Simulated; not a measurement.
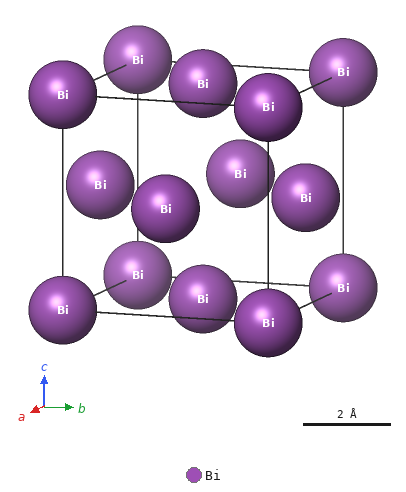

Fig. 1: The structure as given in the input (spheres-only view of the cell 4 times as large as that of the calculation, set on its symmetry axes, seen slightly off an axis). An atom can appear more than once, as a periodic image.

Single-point calculation, with input and output: Bi

Bi (Fm-3m, 1 atom in the cell), computed with DFT, PBE, PAW with the program's default frozen-core files, scalar-relativistic, no spin polarisation.

It belongs to a series of runs on one base structure; here: volume scaled by 1.009, to set the pressure.

Output
```
Engine: dft, x86_64-unknown-linux-gnu
Pseudopotentials: kind: paw
Pseudopotential: Bi, paw, valence charge 15, recommended cutoff 420 eV (normal), Bi.paw
Functional definition: PBE
  parameter kappa = 0.804
  parameter beta = 0.06672455060314922
  exchange = pbe_x(kappa = kappa, mu = beta*pi^2/3)
  correlation = pbe_c(beta = beta)
Crystal: 1 atoms, lattice volume = 32.147 Å³
Basis set: ecut = 420 eV, 609 PW (Γ), exchange–correlation on 48×48×48 points (8 copies of the dense FFT grid, shifted against one another)
Bands: 12, of which v1, the nominal top of the filled ones, is band 8 counted from 1 (7 counted from 0)
Symmetry: 48 space group operations
Space group: Fm-3m (ITA 225), of the structure as read, at distance tolerance 3.2e-5 Å
k-points: 84 of 2197
Non-local potential: Bi, projectors of the file, l = 0: 2, l = 1: 2, l = 2: 2, l = 3: 2
PAW form: soft (Blöchl's): semilocal exchange-correlation on the pseudo side does not see the compensation charge
PAW one-centre angular grid: Bi, 590 points (default); XC on 64 Gauss nodes
Initial density: superposition of atomic densities (neutral atoms: chi_scale 0, normalization atom), corrected by the library's trained network
Initial wavefunctions: pseudopotential atomic-orbital guess
Functional: x = pbe(κ = 0.804, μ = 0.2195149727645171), c = pbe(β = 0.06672455060314922)
SCF iter   1: F=—  HF=-12396.365251 eV  |F-HF|=—  |Δ(HF+E_count)|=         —  Δρ=1.05e-3  dr2=2.60e-4  ethr=1.77e-3  ⟨swp⟩=5.4  Hψ=5881  notcnv=0
preconditioner: auto → none  [metal: Δε(μ)=0.020 eV  Ē_g=24.094 eV  σ=0.050 eV  W_gap=0.10  n_scr=8 (ndim 8)  ℏωp=25.4 eV  f_vac=0.000  D(μ)=1.08/eV (n_scr^D=8)  sad-step TF]
SCF iter   2: F=—  HF=-12396.364757 eV  |F-HF|=—  |Δ(HF+E_count)|=   4.94e-4  Δρ=5.17e-4  dr2=5.42e-5  ethr=1.73e-6  ⟨swp⟩=2.4  Hψ=2342  notcnv=0  defer=1
SCF iter   3: F=—  HF=-12396.364807 eV  |F-HF|=—  |Δ(HF+E_count)|=   4.99e-5  Δρ=2.16e-4  dr2=1.02e-5  ethr=3.62e-7  ⟨swp⟩=1.8  Hψ=1074  notcnv=0  defer=1
SCF iter   4: F=—  HF=-12396.364818 eV  |F-HF|=—  |Δ(HF+E_count)|=   1.08e-5  Δρ=2.35e-5  dr2=1.05e-7  ethr=6.83e-8  ⟨swp⟩=2.0  Hψ=1112  notcnv=0  defer=1
iter 5 did not close the SCF: its close was put off for the readings that it lacked (scf_convergence_deferred on its scf_iter line)
SCF iter   5: F=-12396.364818 eV  HF=-12396.364818 eV  |F-HF|=3.79e-9  |Δ(HF+E_count)|=   4.35e-8  Δρ=4.76e-6  dr2=3.92e-9  ethr=6.99e-10  ⟨swp⟩=2.0  Hψ=1552  notcnv=0  defer=1
SCF iter   6: F=-12396.364818 eV  HF=-12396.364818 eV  |F-HF|=1.06e-10  |Δ(HF+E_count)|=   2.35e-9  Δρ=6.54e-7  dr2=9.13e-11  ethr=2.61e-11  ⟨swp⟩=4.0  Hψ=4385  notcnv=0
SCF 1 converged in 6 iterations: F = -12396.364818 eV  dr2 = 9.13e-11
  greatest PAW one-centre occupation: 0.988 electrons in one spin orbital (limit 2), on the Bi atom at site 0 (counted from 0), in its partial waves of l = 2
```

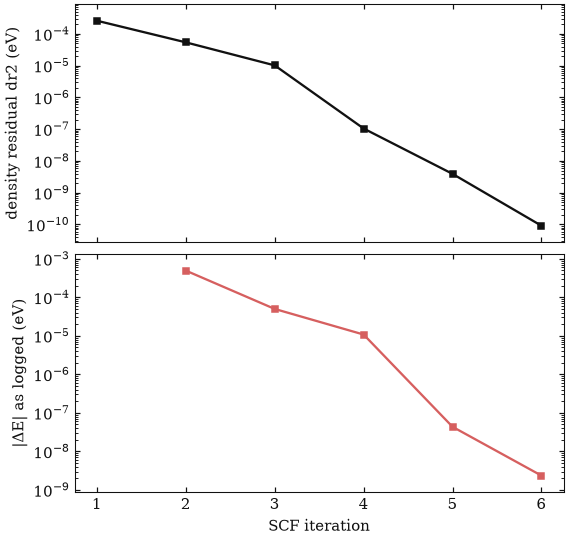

Fig. 2: Convergence of the self-consistent field: density residual dr2 and size of the energy change against the SCF iteration. The residual falls at every step.

```
SCF converged after 6 iterations
Free energy (F): -12396.364818 eV
Harris-Foulkes:  -12396.364818 eV  (|F-HF|=1.06e-10)
Internal energy: -12396.356401 eV  (E = F + TS)
E sigma→0 (E₀):  -12396.360609 eV
Entropy (-TS):   -0.008417 eV (-8.417 meV/atom)
Fermi energy:    11.293284 eV
--- Per-component energies (eV) ---
  E_band       = -89.379378
  E_kinetic    = 301.508312
  E_local      = -1423.465253  (includes V_loc(G=0)·N_el)
  E_nonlocal   = 559.986770
  E_hartree    = 451.307483
  E_xc         = -151.233305
  E_vxc        = -144.130510  (∫ρ·V_xc dr)
  E_paw        = -10662.951590  (= ΣΔE_a)
  E_vpaw       = -285.892874  (= ΣTr[D̂ρ^β])
  E_aug_tail   = -0.000425  (compensation charges beyond the density's cutoff)
  E_ewald      = -1471.508394
  E_smearing   = -0.008417  (= −TS)
  E_closure    = 0.000000  (closes the sum)
  Σ components = -12396.364818   (vs F -12396.364818, Δ=0.00e0)
--- Forces (eV/Å), atoms counted from 1 ---
  atom   1  Bi    -0.00000000     0.00000000    -0.00000000
  max |Σ_I F_I| component: 2.63e-31 eV/Å
--- Stress (GPa, compression-positive) ---
       -0.565357      -0.000000       0.000000
       -0.000000      -0.565357       0.000000
        0.000000       0.000000      -0.565357
  P = ⅓ Tr σ = -0.5654 GPa (-5.654 kbar)
--- Band table (eV; the first three rows and the last of 84) ---
  k-point 0: bands = ["-11.7730", "-11.7730", "-11.7730", "-11.7110", "-11.7110", "-2.0634", "16.0448", "16.0448", "16.0448", "19.8042", "20.3837", "21.9444"]
  k-point 1: bands = ["-11.7723", "-11.7690", "-11.7690", "-11.7110", "-11.7110", "-1.9654", "14.8939", "15.9294", "15.9294", "19.7887", "20.6412", "22.1511"]
  k-point 2: bands = ["-11.7705", "-11.7604", "-11.7604", "-11.7081", "-11.7081", "-1.6748", "12.8222", "15.6382", "15.6382", "19.1771", "21.9797", "22.5277"]
  k-point 83: bands = ["-11.7569", "-11.7482", "-11.7215", "-11.6825", "-11.6295", "1.6794", "8.3319", "8.9289", "10.4730", "19.8717", "21.3153", "21.9359"]
```

This output came from the following input.

Input file
```yaml
crystal:
  lattice:
    - [0.0, 2.523700758, 2.523700758]
    - [2.523700758, 0.0, 2.523700758]
    - [2.523700758, 2.523700758, 0.0]
  atoms:
    - { symbol: Bi, position: [0.0, 0.0, 0.0] }
kpoints:
  mp_grid: { grid: [13, 13, 13] }
scf:
  occupations: { method: fermi_dirac, width: 0.05 }
hamiltonian:
  xc: pbe
  pseudopotentials: { kind: paw }
output:
  forces: true
  stress: true
  eigenvalues: true
```

Launched with:
```bash
dft run input.yaml --threads 1 --pin off --max-ram 3584MiB --backend cpu --events-out ev --progress --plain --runs-dir out
```

Results in brief

| quantity | value |
| --- | --- |
| outcome | converged |
| space group (tolerance 0.01 Å) | Fm-3m (225) |
| electrons treated | 15 |
| free energy | −12396.3648 eV |
| Fermi energy | 11.293 eV |
| pressure | −0.57 GPa |
| largest force (length of the vector) | under 0.001 eV/Å |
| hardware | 1 thread of Intel Xeon (Sapphire Rapids), 192 GiB of memory available, shared host |
| wall time | 1.8 s |
| peak memory | 0.35 GiB |

Notes

Spin–orbit coupling is left out, which matters for Bi.
